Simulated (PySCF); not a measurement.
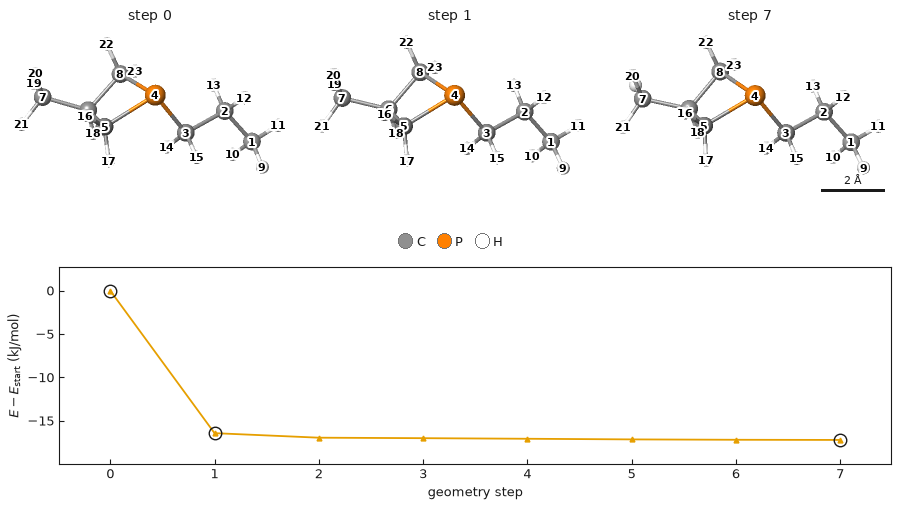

Frames of a relaxation of C7H15P, marked on the history of the run. A ball-and-stick model, seen from a free direction.

The start comes from GFN2-xTB. Its atoms were then displaced at random by about 0.01 Å.

Computed with PySCF, PBE0-D3(BJ)/def2-SVP geometry optimisation, gas phase. 

Question: Describe the path.

Answer: H23 moves most after the best rigid fit: 0.23 Å. By element the largest moves are H 0.23 Å, C 0.14 Å, P 0.05 Å. Among the contacts that change: C1–H9 1.052 → 1.102 Å, C3–P4 1.823 → 1.862 Å, C5–H16 1.074 → 1.103 Å, C1–H11 1.076 → 1.101 Å. Among the angles between lasting bonds that change: H14–C3–H15 109.7° → 106.6°, C2–C1–H10 108.4° → 111.3°, C5–C6–H18 111.1° → 108.4°. The energy falls by 17.2 kJ/mol in 7 geometry steps. From step 0 to 1: H23 moves most (0.13 Å), energy −16.4 kJ/mol. From step 1 to 7: H atoms move most (0.10 Å), energy −0.78 kJ/mol.

```json
{"step": "0", "E − E(0), kJ/mol": "0.00"}
{"step": "1", "E − E(0), kJ/mol": "-16.43"}
{"step": "2", "E − E(0), kJ/mol": "-16.95"}
{"step": "3", "E − E(0), kJ/mol": "-17.01"}
{"step": "4", "E − E(0), kJ/mol": "-17.07"}
{"step": "5", "E − E(0), kJ/mol": "-17.15"}
{"step": "6", "E − E(0), kJ/mol": "-17.19"}
{"step": "7", "E − E(0), kJ/mol": "-17.21"}
```

Run time: the PBE0-D3(BJ)/def2-SVP geometry optimisation behind this (23 atoms in its input) needed 2.5 min on one thread of Arm Neoverse V1, with a peak memory of 0.8 GiB. The host was shared with other jobs, which can slow a run.
